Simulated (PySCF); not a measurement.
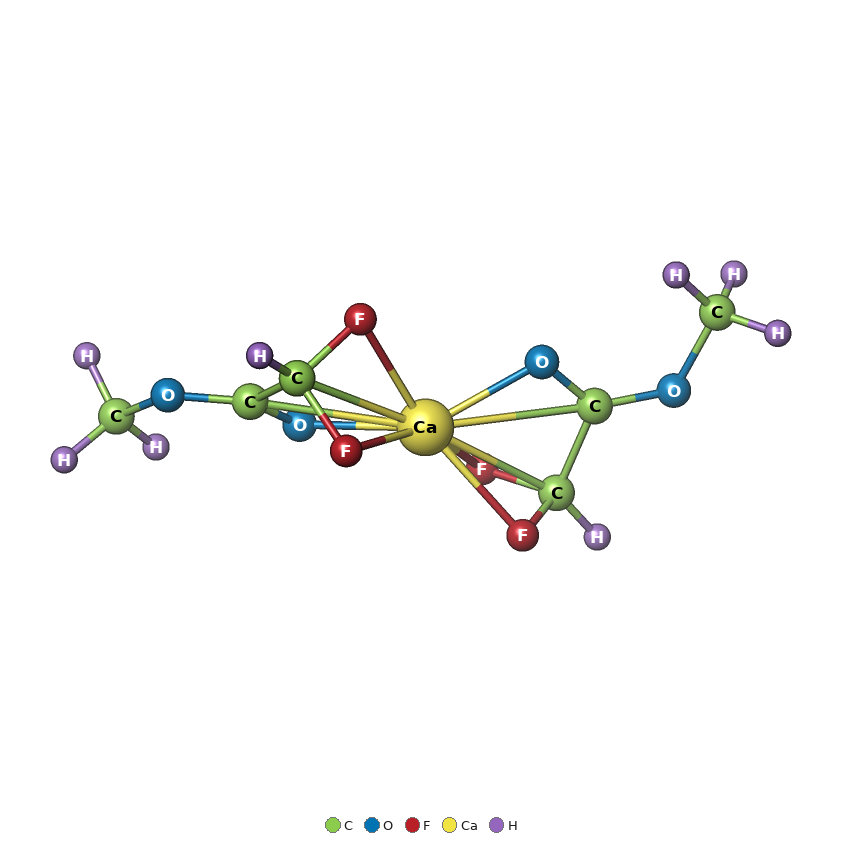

Charge +2, singlet. The geometry was computed by an optimisation with GFN2-xTB. No frequency run is at hand to confirm it as a minimum. Method: CAM-B3LYP/def2-SVP, gas phase (PySCF 2.14.0). Excitations: vertical, linear response.

> Estimate the HOMO energy (Kohn–Sham orbital).

−18.68 eV.

> What is the lowest vertical singlet excitation?

6.30 eV.

> Estimate the LUMO energy (Kohn–Sham orbital).

−8.40 eV.

> Estimate the brightest of the 6 lowest singlets.

7.32 eV.

The geometry is semi-empirical. Around Ca such bond lengths and angles can be off by a tenth of an ångström or more and by several degrees, and values that hang on the shape move with them.

The TDDFT CAM-B3LYP/def2-SVP run behind this (23 atoms in its input) needed 2.3 min of wall time on one thread of Arm Neoverse N1, with a peak memory of 0.64 GiB. The host was shared with other jobs, which can slow a run.
